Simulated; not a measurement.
Input of the run:

```
crystal:
  lattice:
    - [5.8734498718, 0.0, 0.0]
    - [-2.9367249359, 5.0865567968, 0.0]
    - [0.0, 0.0, 9.4311311198]
  atoms:
    - { symbol: As, position: [0.1690116334, 0.8309883666, 0.8333333333] }
    - { symbol: As, position: [0.1690116334, 0.3380232669, 0.5] }
    - { symbol: As, position: [0.6619767331, 0.8309883666, 0.1666666667] }
    - { symbol: As, position: [0.8309883666, 0.1690116334, 0.8333333333] }
    - { symbol: As, position: [0.8309883666, 0.6619767331, 0.5] }
    - { symbol: As, position: [0.3380232669, 0.1690116334, 0.1666666667] }
    - { symbol: O, position: [0.0, 0.5, 0.9176136742] }
    - { symbol: O, position: [0.0, 0.0, 0.8333333333] }
    - { symbol: O, position: [0.5, 0.0, 0.7490529924] }
    - { symbol: O, position: [0.0, 0.6889000044, 0.6666666667] }
    - { symbol: O, position: [0.3110999956, 0.0, 0.0] }
    - { symbol: O, position: [0.0, 0.3110999956, 0.6666666667] }
    - { symbol: O, position: [0.0, 0.0, 0.5] }
    - { symbol: O, position: [0.0, 0.5, 0.4157196591] }
    - { symbol: O, position: [0.5, 0.5, 0.5842803409] }
    - { symbol: O, position: [0.3110999956, 0.3110999956, 0.3333333333] }
    - { symbol: O, position: [0.6889000044, 0.0, 0.0] }
    - { symbol: O, position: [0.6889000044, 0.6889000044, 0.3333333333] }
    - { symbol: O, position: [0.5, 0.5, 0.0823863258] }
    - { symbol: O, position: [0.5, 0.0, 0.2509470076] }
    - { symbol: O, position: [0.0, 0.0, 0.1666666667] }
basis:
  ecutwfc: 420
kpoints:
  mp_grid: { grid: [6, 6, 4] }
  band_path:
    path:
      - [[0.0, 0.0, 0.0], [0.5, 0.0, 0.0], [0.33333333, 0.33333333, 0.0], [0.0, 0.0, 0.0], [0.0, 0.0, 0.5], [0.5, 0.0, 0.5], [0.33333333, 0.33333333, 0.5], [0.0, 0.0, 0.5]]
      - [[0.5, 0.0, 0.5], [0.5, 0.0, 0.0]]
      - [[0.33333333, 0.33333333, 0.5], [0.33333333, 0.33333333, 0.0]]
    npoints: 10
hamiltonian:
  xc: pbesol
scf:
  occupations: { method: gaussian, width: 0.1 }
  n_extra_bands: 52
output:
  forces: true
  stress: true
  eigenvalues: true
  populations: true
  dos: { projected: true, de: 0.02, nscf_kmesh: { grid: [8, 8, 5] } }
  bader: false
  write_density: true
  write_potential: true
  elf: true
  volumetric_format: npy
```

Command:
```bash
dft run input.yaml --threads 1 --pin off --max-ram 2560MiB --backend cpu --events-out ev --progress --plain --runs-dir out
```

What does the calculation give for the electronic structure? The path is Γ–M–K–Γ–A–L–H–A|L–M|H–K.

A metal: 3 bands cross the Fermi level along this path. The last band that the electron count would fill rises to 0.13 eV above the Fermi level at H, leaving holes there, and the next band dips to 0.51 eV below it at Γ, holding electrons: an overlap of 0.64 eV. At Γ the nearest levels lie 0.51 eV below and 1.19 eV above the Fermi level. The density of states at the Fermi level isn't well fixed here: it changes fast, and within 0.3 eV it runs from 2.4 to 9 per eV and cell.

The structure is an invented one, so it need not be a known or stable phase.

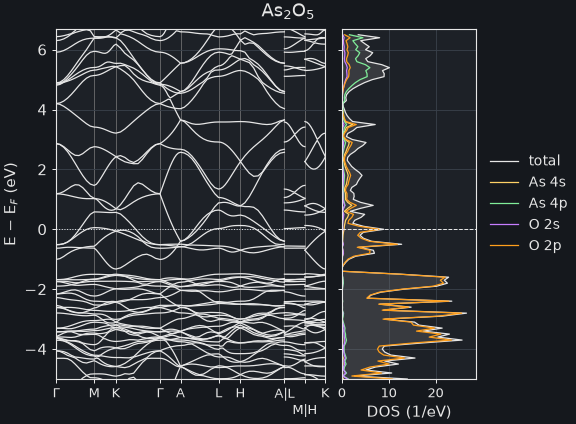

Band structure and density of states. Energies are counted from the Fermi level. The partial curves are projected on Löwdin-orthogonalised atomic shells.

Time and hardware: the PBEsol single point behind this (21 atoms in its input) took 11 min (wall time) on one thread of Arm Neoverse V1, with a peak memory of 2 GiB. The host was shared with other jobs. The program was a development build.
